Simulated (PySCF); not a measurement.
**CH₁₁PSi₃: NMR shielding calculation**

CH₁₁PSi₃, computed with GIAO KT2/cc-pVDZ NMR shielding, non-relativistic, gas phase (PySCF 2.14.0).

The run did not end well. The geometry comes from this level: GFN2-xTB.

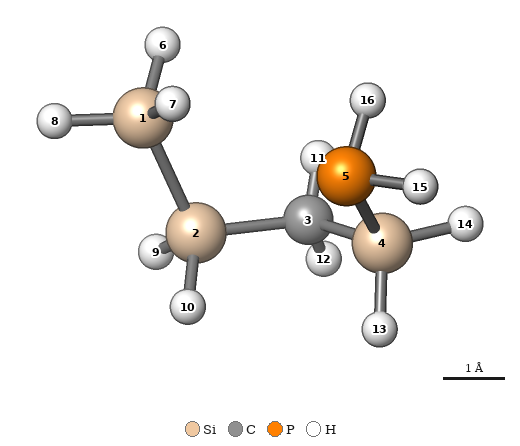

The structure (ball-and-stick view, seen at a tilt; atoms are numbered from 1 in the order of the input). Bond lengths as drawn: C–H 1.09 Å, C–Si 1.90 to 1.91 Å, H–P 1.38 Å, H–Si 1.46 to 1.47 Å, P–Si 2.24 Å and Si–Si 2.31 Å.

### Input
```
{"job": {"kind": "nmr", "xc": "KT2", "basis": "cc-pVDZ", "pop": false, "scf": {"max_cycle": 3, "damp": 0.9}}, "charge": 0, "multiplicity": 1}
Si     2.173886    -1.218007    -0.080312
Si     1.294790     0.839840    -0.659641
C     -0.552848     0.703431    -1.143446
Si    -1.801313     0.781513     0.286078
P     -1.223938    -0.687597     1.879146
H      1.876648    -2.241562    -1.091779
H      1.669554    -1.734184     1.192853
H      3.635309    -1.172325     0.020745
H      1.972146     1.418576    -1.834369
H      1.405756     1.866256     0.386788
H     -0.701019    -0.223920    -1.699210
H     -0.801666     1.507566    -1.834936
H     -1.776603     2.098232     0.933884
H     -3.164562     0.547200    -0.219132
H     -2.456381    -0.659380     2.502365
H     -1.557358    -1.816696     1.152005
```

The first line tells a small driver script what to run in PySCF; the rest is the geometry in Å.

Command:
```bash
OMP_NUM_THREADS=1 python <driver script> task.json out
```

### Log
```
damping 0.90 in the first 6 cycles
final grid: 118008 points
cycle   1  E = -1265.6470572657  dE =  1.544e-02  |g| = 4.094e-01  |ddm| = 7.201e+00
cycle   2  E = -1265.6685732302  dE = -2.152e-02  |g| = 3.078e-01  |ddm| = 2.312e-01
cycle   3  E = -1265.6807840081  dE = -1.221e-02  |g| = 2.341e-01  |ddm| = 1.786e-01
SCF not converged, last energy = -1265.6807840081
```

### What the run reported

- outcome: not converged
- total energy: −1265.680784 hartree
- HOMO: −7.33 eV
- LUMO: −1.76 eV
- dipole moment: 1.47 D
- hardware: 1 CPU thread, shared host
- wall time: 5.7 s
- peak memory: 0.5 GiB

### What went wrong

Some settings of this run were drawn to be unusual or wrong. The run did not converge. At least one of its steps failed, so the values that rest on that step are not results.

Hardware used: one thread of Arm Neoverse V2. The machine was shared with other jobs.
